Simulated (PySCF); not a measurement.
# C₆H₁₁O (SMILES C=C(C)CCC[O]) (doublet): what the fields show

Input

```
{"job": {"kind": "epr", "basis": "pcH-1"}, "charge": 0, "multiplicity": 2}
C     -2.080291    -0.146657     1.117063
C     -1.236479    -0.350570     0.112266
C     -1.689889    -0.396376    -1.312840
C      0.230997    -0.536768     0.350872
C      1.036301     0.707625    -0.059097
C      2.523481     0.461732     0.243252
O      3.113838    -0.482915    -0.449489
H     -3.137872    -0.021293     0.957446
H     -1.746329    -0.107191     2.140208
H     -1.347251    -1.313986    -1.788040
H     -1.273377     0.439570    -1.873351
H     -2.773293    -0.346785    -1.378340
H      0.615047    -1.378279    -0.229885
H      0.410506    -0.740396     1.408314
H      0.917635     0.883022    -1.128462
H      0.682217     1.582125     0.489033
H      3.060381     1.423597     0.047138
H      2.685620     0.329863     1.342254
```

Launched as:

```sh
OMP_NUM_THREADS=1 python probes_run.py task.json out
```

Geometry: GFN2-xTB.

These are results of UKS B3LYP, pcH-1 on C H O, non-relativistic, mean-field spin-orbit, GIAO (PySCF 2.14.0, density-fitted response routines), not measurements.

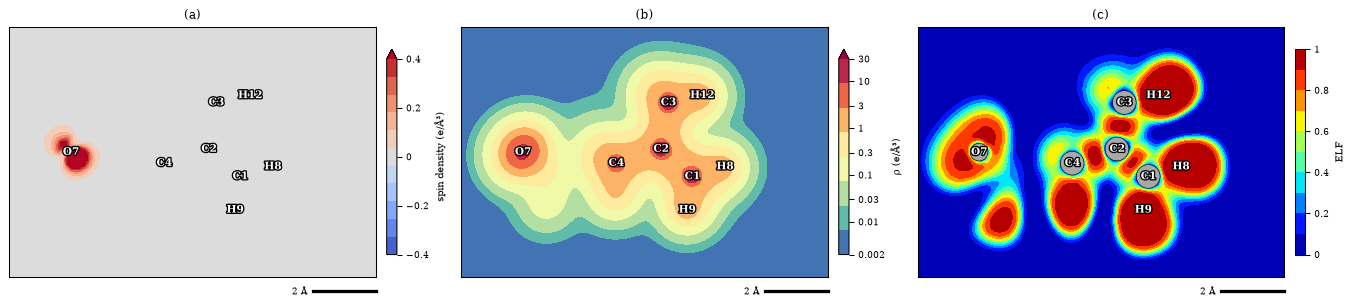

Figure 1. (a) spin density (α minus β); (b) electron density; (c) ELF on the plane of atoms C2, C3 and H12. Grey discs cover the atomic cores in the ELF map.

Q: What do the fields say about this system?

A: The section cuts through C, O and H sites. C–C (1.33 Å): the density is about 2.3 e/Å³ at the midpoint; the ELF peaks at about 0.95 between the atoms (a short, multiple covalent bond). C–H (1.08 Å): the density is about 2 e/Å³ at the midpoint; the ELF climbs to about 1 towards the hydrogen, as it does in any bond to H (an ordinary covalent bond to hydrogen). C–C (1.50 Å): ρ at the midpoint is about 1.7 e/Å³; the ELF peaks at about 0.95 between the atoms (a shared electron pair). The ELF also peaks beside O7, away from the bonds: non-bonding electrons, paired or unpaired. The unpaired spin (1 electron) lies mostly on O7 (about 0.8) and H17 (about 0.1), in electrons by Hirshfeld's partition.

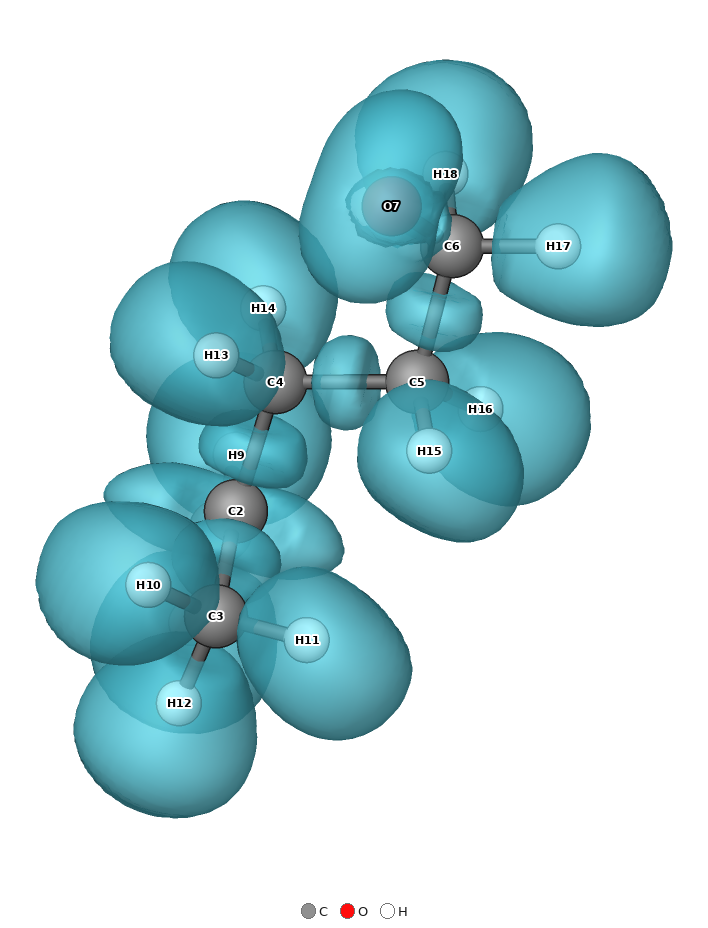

Figure 2. Isosurface of the electron localisation function at 0.75 (cyan), seen at an oblique angle. Core shells and regions of very low density are left out.

Q: Describe the localisation domains.

A: The surface consists of five regions between bonded C–C atoms (shared pairs), eleven regions around hydrogen nuclei and one region on O in which the atom's valence shell and bonds are merged. Along the contacts the grid gives the following. C–O (1.31 Å): the ELF peaks at about 0.90 between the atoms; a shared but strongly polarised pair.

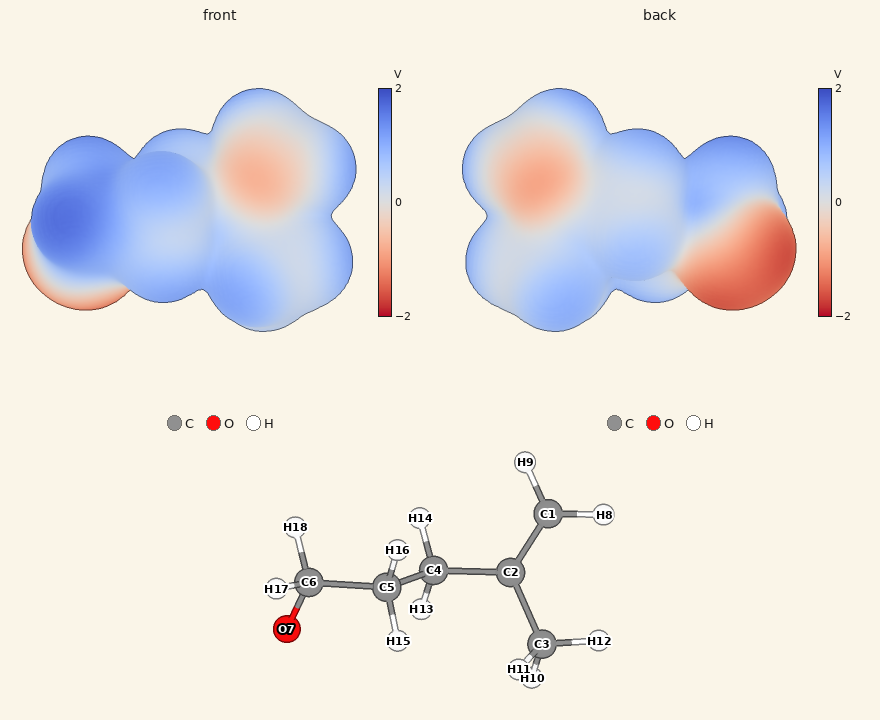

Figure 3. The molecular electrostatic potential painted on the density surface at 0.004 e/bohr³, seen from the front and from behind; red is negative and blue positive. The bare structure is drawn below in the same view.

Q: Which sites attract a positive test charge, and which a negative one?

A: A positive charge is drawn to the negative regions and a negative charge to the positive ones. The most negative region (about −1.6 V, or −37 kcal/mol for a unit charge) lies over O7, the most positive (about +1.6 V, or +37 kcal/mol for a unit charge) over H17. O7 is the likeliest acceptor of a hydrogen bond.

The PySCF run behind this (18 atoms in its input) needed 81 s of wall time on one thread of Arm Neoverse V2, with a peak memory of 0.97 GiB. The host was shared with other jobs, which can slow a run.
